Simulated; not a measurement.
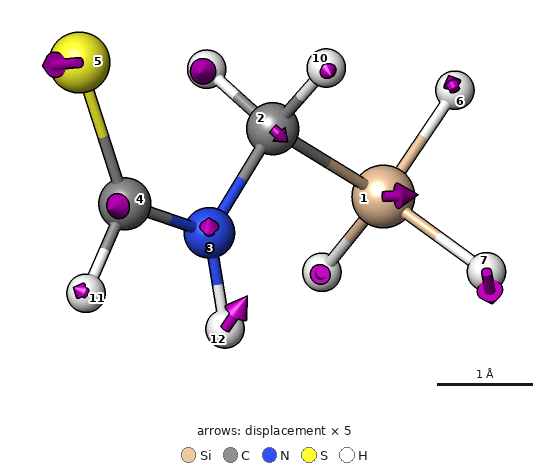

A relaxation of C2H7NSSi. The starting structure is drawn; purple arrows show the displacements, 5 times their true length. The two geometries are superimposed by the best rigid fit.

A ball-and-stick model, seen from a free direction.

The run was meant to prepare an end point of a later path (hydrogen shift) calculation, from a guessed geometry; whether the relaxed structure still is that end point isn't judged here.

Level of theory: UKS B3LYP/6-31G* in the program. Settings: collinear spin; force threshold 0.02 eV/Å; at most 50 steps.

What happened in the run?

Answer. The largest move after the best rigid fit is that of the S atom, 0.14 Å. Largest moves by element: S 0.14 Å, H 0.11 Å, Si 0.08 Å, C 0.08 Å, N 0.05 Å. Some distances before and after: H–Si 1.425 → 1.488 Å, C–H 1.140 → 1.094 Å, C–S 1.699 → 1.654 Å, C–N 1.304 → 1.345 Å. Bond angles that change, for instance: H–Si–H 103.7° → 109.7°, Si–C–H 104.3° → 109.7°, N–C–S 132.0° → 126.6°. After 6 geometry steps the energy has fallen by 37.8 kJ/mol. The largest force component goes from 3.9 to 0.013 eV/Å. The run took 39 s on 2 threads of Arm Neoverse V1 (shared host), peak memory 0.3 GiB.
